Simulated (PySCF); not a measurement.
Atomic calculation, with input and output: Po⁴⁸⁺

System: Po⁴⁸⁺, configuration 1s2 2s2 2p6 3s2 3p6 3d10 4s2 4p6, multiplicity 1.
Method: unrestricted LDA, even-tempered 18s14p8d4f4g, spin-free X2C-1e, Gaussian nucleus (PySCF).

## Input file
```python
from pyscf import gto, scf, dft, mp, cc
mol = gto.M(atom="Po 0 0 0", charge=48, spin=0, symmetry="D2h",
            basis=gto.etbs([(0, 18, 6.1, 2.5), (1, 14, 8, 2.5), (2, 8, 14, 2.5), (3, 4, 42, 2.7), (4, 4, 62, 2.7)]),
            nucmod="G")
mf = dft.UKS(mol, xc="LDA,VWN").sfx2c1e()
mf.irrep_nelec = {'Ag': (6, 6), 'B1g': (1, 1), 'B2g': (1, 1), 'B3g': (1, 1), 'B1u': (3, 3), 'B2u': (3, 3), 'B3u': (3, 3)}
mf.kernel()
```

The script is an equivalent of what the driver set up; the driver started from orbitals of its own, so the log can be shorter than this script's would be, and it computed the properties (radii, ⟨L²⟩, response) afterwards. It held the occupations shell by shell, which the script's counts by irreducible representation don't always enforce.

Hardware: 2 threads of Arm Neoverse V2, 23 GiB of memory available, shared host.

The run was one of a batch that the task file lists, launched with:
```bash
OMP_NUM_THREADS=2 python <driver script> TASK.json OUT
```

## Log (extracts)
```
damping factor = 0
level_shift factor = 0
DIIS = <class 'pyscf.scf.diis.CDIIS'>
diis_start_cycle = 1
diis_space = 10
diis_damp = 0
SCF conv_tol = 1e-09
SCF conv_tol_grad = None
number electrons alpha = 18  beta = 18
XC functionals = LDA,VWN
    P. A. M. Dirac.,  Math. Proc. Cambridge Philos. Soc. 26, 376 (1930)
    F. Bloch.,  Z. Phys. 57, 545 (1929)
    S. H. Vosko, L. Wilk, and M. Nusair.,  Can. J. Phys. 58, 1200 (1980)
cycle= 1 E= -20554.3037120257  delta_E= -0.0381  |g|= 0.103  |ddm|= 0.0525
cycle= 2 E= -20554.303732973  delta_E= -2.09e-05  |g|= 0.0134  |ddm|= 0.00223
cycle= 3 E= -20554.303733761  delta_E= -7.88e-07  |g|= 0.000955  |ddm|= 0.000558
cycle= 4 E= -20554.303733766  delta_E= -5.01e-09  |g|= 1.03e-05  |ddm|= 4.96e-05
cycle= 5 E= -20554.303733766  delta_E= 2.18e-11  |g|= 2.26e-08  |ddm|= 7.58e-07
converged SCF energy = -20554.303733766  <S^2> = 7.1054274e-15  2S+1 = 1
```

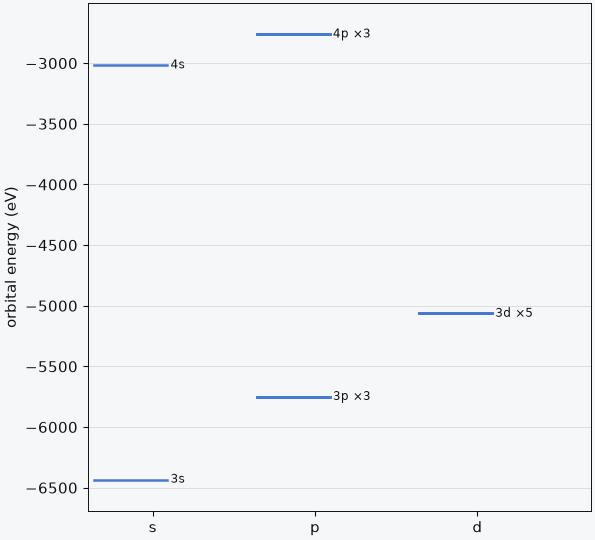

Fig. 1: Orbital energies of the mean field, from the top down to −6434 eV, by angular momentum; ×n counts the orbitals under one label. The highest filled orbital is 4p at −2764 eV, the lowest empty one d at −2483 eV.

## Results in brief

- outcome: converged
- total energy: −20554.3037 hartree
- SCF iterations: 5
- wall time: 1 s (CPU time 1.9 s)
